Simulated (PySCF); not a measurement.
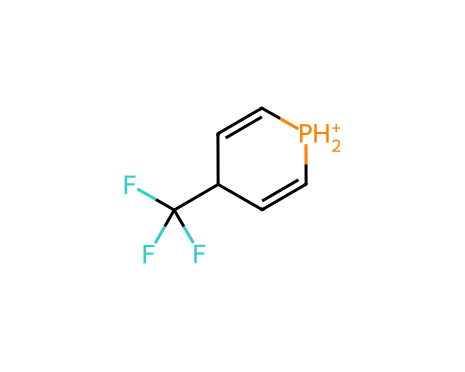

Structural formula above. The species has charge +1 and is a spin singlet. The geometry was computed by an optimisation with PBE0-D3(BJ)/def2-SVP. No frequency run is at hand to confirm it as a minimum.

What does the molecule look like in three dimensions?

The species is C₆H₇F₃P⁺. Its SMILES string is `FC(F)(F)C1C=C[PH2+]C=C1`. Independent rings (smallest set): 1 of 6 members. Among its groups: alkene, C–F bond. Coordination: 2 C tetrahedral; 4 C trigonal planar; 1 P tetrahedral.

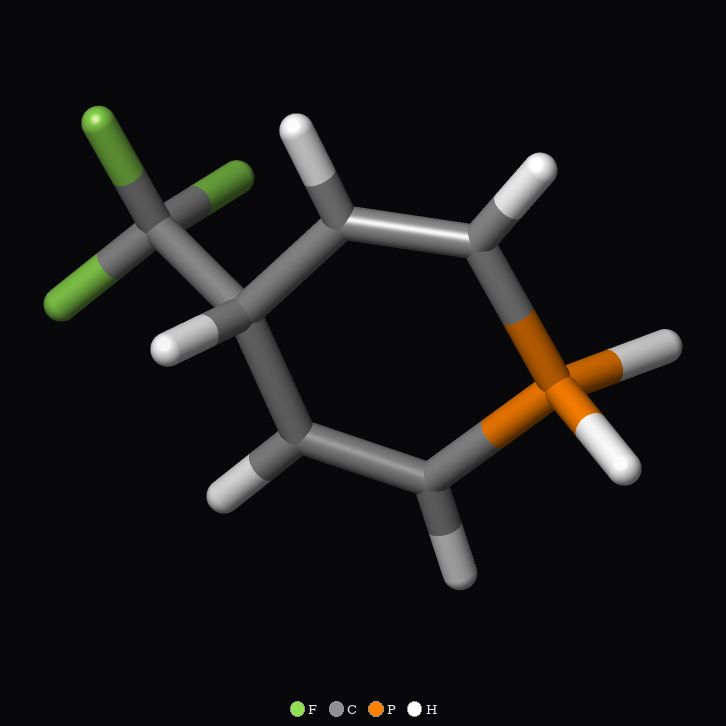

The PBE0-D3(BJ)/def2-SVP geometry optimisation behind this (17 atoms in its input) took 4.4 min of wall time on one thread of Intel Xeon 6975P-C, with a peak memory of 0.84 GiB. The host was shared, so the time is rough.
